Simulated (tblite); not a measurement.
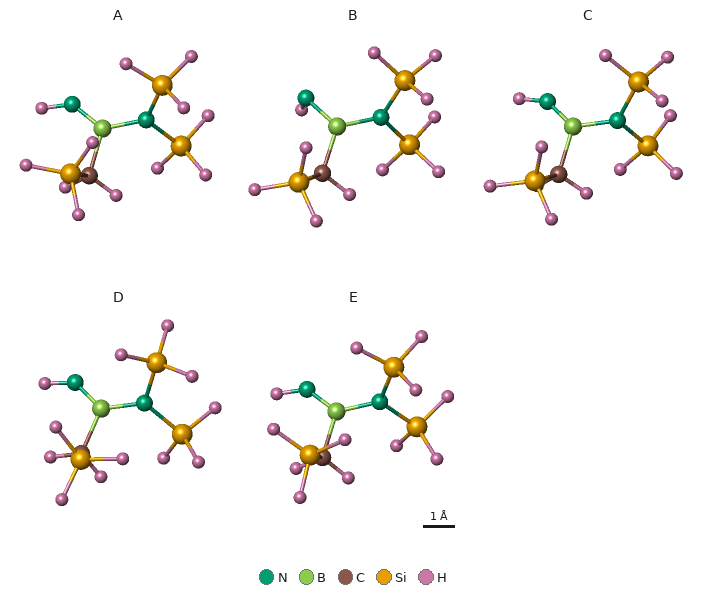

5 geometries from one relaxation of CH12BN2Si3 (multiplicity 2), in shuffled order. A ball-and-stick model, seen from a free direction.

Level of theory: GFN2-xTB geometry optimisation, gas phase in tblite 0.8.0. 

Put them in the order of the run, from the start to the converged end.

Answer. B, C, A, E, D. They are steps 0, 20, 77, 125, 206, at +1.378 eV, +0.254 eV, +0.048 eV, +0.016 eV relative to the last. The largest move after the best rigid fit is that of an H atom, 2.00 Å. By element the largest moves are H 2.00 Å, Si 0.59 Å, B 0.57 Å, N 0.47 Å, C 0.38 Å. Some distances before and after: B–N 1.541 → 1.326 Å, B–C 1.602 → 1.650 Å, H–N 1.038 → 1.001 Å, C–H 1.123 → 1.088 Å. Bond angles that change, for instance: B–N–H 106.6° → 133.2°, N–B–N 117.6° → 128.9°, H–Si–H 104.6° → 110.3°. Among other motions, groups turn about C–Si by about 50°, N–Si by about 45°. The energy falls by 1.378 eV in 206 geometry steps.

Run time: the GFN2-xTB geometry optimisation behind this (19 atoms in its input) took 1.7 s of wall time on one thread of Arm Neoverse V2, with a peak memory of 0.18 GiB. The host was shared with other jobs, which can slow a run.
